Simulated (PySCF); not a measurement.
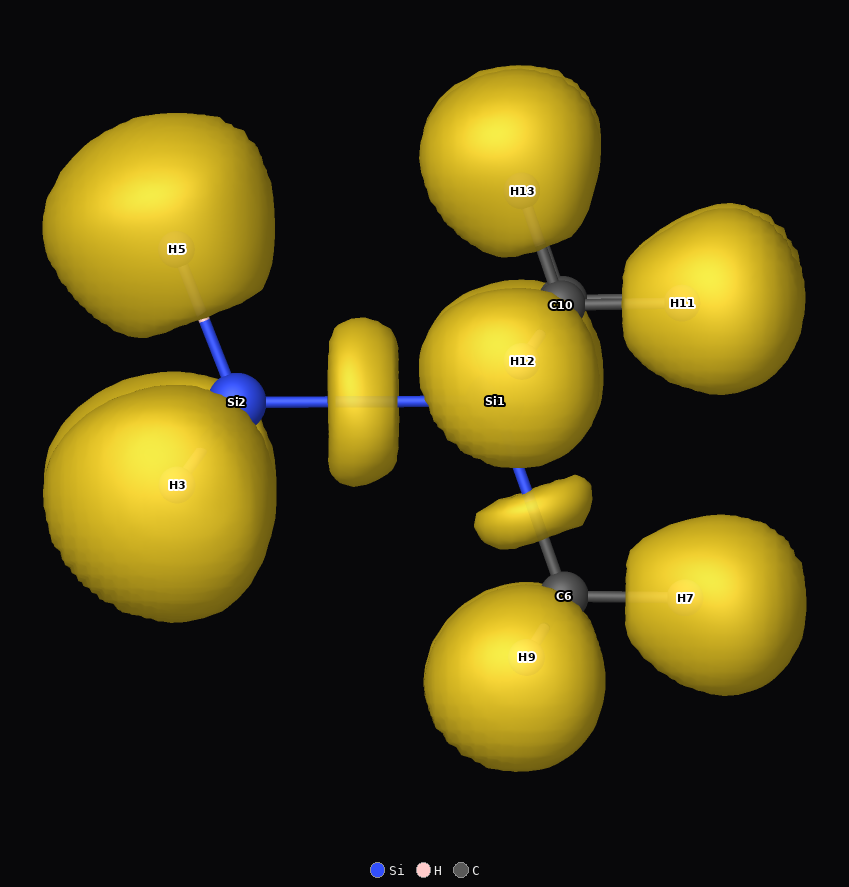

*C3H12Si2. Isosurface of the ELF at 0.85 (yellow), seen from one side. Core shells and regions of very low density are left out.*

Geometry: PBE0-D3(BJ)/def2-SVP.

Method: PySCF, CAM-B3LYP/def2-SVPD, SCF density, gas phase.

Input file:

```
{"job": {"kind": "uv", "xc": "CAM-B3LYP", "basis": "def2-SVPD", "ip": false, "nstates": 10}, "charge": 0, "multiplicity": 1}
Si    -0.000370     0.001321    -0.139898
Si    -0.009558    -0.025107     2.211471
H      0.713021     1.162806     2.772183
H      0.656271    -1.256499     2.748488
H     -1.408972     0.002580     2.749008
C      1.782882     0.020982    -0.753125
H      1.808514     0.024533    -1.855321
H      2.334200    -0.866681    -0.405633
H      2.319597     0.914838    -0.399136
C     -0.901141     1.546688    -0.739222
H     -0.909872     1.586081    -1.840820
H     -0.410624     2.461249    -0.370974
H     -1.945996     1.558800    -0.391581
C     -0.877068    -1.541945    -0.778579
H     -1.920210    -1.582141    -0.428505
H     -0.369741    -2.457656    -0.437233
H     -0.889472    -1.550451    -1.880865
```

Command:

```sh
OMP_NUM_THREADS=1 python probes_run.py task.json out
```

Q: Where are the electrons localised?

A: The surface consists of three regions between bonded C–Si atoms (shared pairs), one region between bonded Si–Si atoms (shared pairs) and twelve regions around hydrogen nuclei.

Values along some short contacts:
C–Si (1.89 Å): the ELF peaks at about 0.95 between the atoms: a shared electron pair. Si–Si (2.35 Å): the ELF peaks at about 1 between the atoms (localised, covalent bonding).

Timing: the TDDFT CAM-B3LYP/def2-SVPD run behind this (17 atoms in its input) needed 1.7 min (wall time) on one thread of Intel Xeon at 2.5 GHz, with a peak memory of 0.99 GiB. The host was shared with other jobs.
